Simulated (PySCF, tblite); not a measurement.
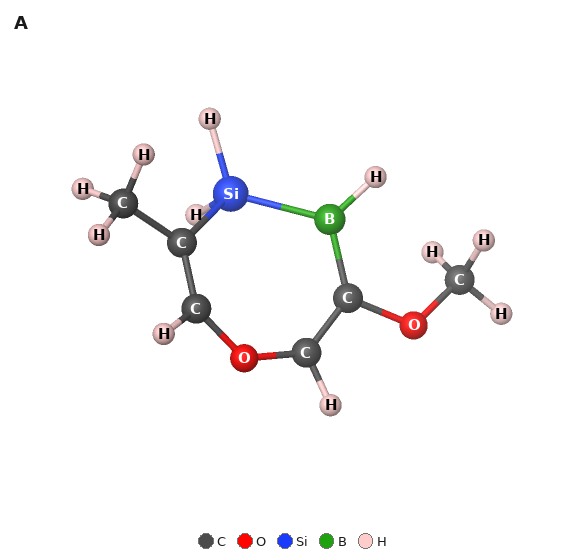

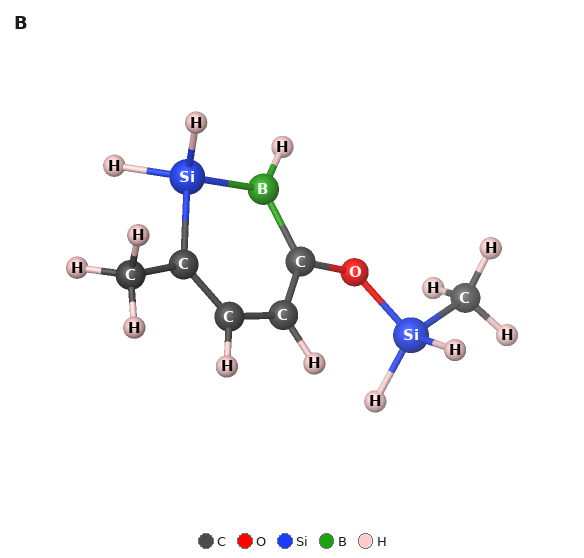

Two related species, optimised with GFN2-xTB; properties computed with PySCF 2.14.0. Both: charge 0, singlet.

What are A and B?

Answer. A is C6H11BO2Si (COC1=COC=C(C)[SiH2]B1), B is C6H13BOSi2 (C[SiH2]OC1=CC=C(C)[SiH2]B1).

Compare them. With PBE0/pcSseg-1: dipole moment (D), HOMO–LUMO gap (eV), HOMO energy (Kohn–Sham orbital) (eV), shielding of B (ppm), Hirshfeld charge of B (e), IAO charge of B (e). With GFN2-xTB: mean B–C length (Å), mean B–H length (Å), mean B–Si length (Å).

| quantity | A | B |
| --- | --- | --- |
| dipole moment (D) | 0.45 | 1.25 |
| HOMO–LUMO gap (eV) | 4.02 | 3.52 |
| HOMO energy (Kohn–Sham orbital) (eV) | −6.24 | −6.35 |
| shielding of B (ppm) | 43.4 | 17.8 |
| Hirshfeld charge of B (e) | 0.01 | 0.04 |
| IAO charge of B (e) | −0.25 | −0.16 |
| mean B–C length (Å) | 1.522 | 1.532 |
| mean B–H length (Å) | 1.173 | 1.171 |
| mean B–Si length (Å) | 1.942 | 1.946 |

Each is one conformer, and GFN2-xTB frequency runs at these geometries show minima.

The geometry is semi-empirical. Around B, Si such bond lengths and angles can be off by a tenth of an ångström or more and by several degrees, and values that hang on the shape move with them.

Wall times with 21 to 23 atoms in the input: PBE0/pcSseg-1 NMR shielding in PySCF (2 runs), 60 to 62 s each. They ran on one thread of Arm Neoverse V2. The hosts were shared with other jobs.
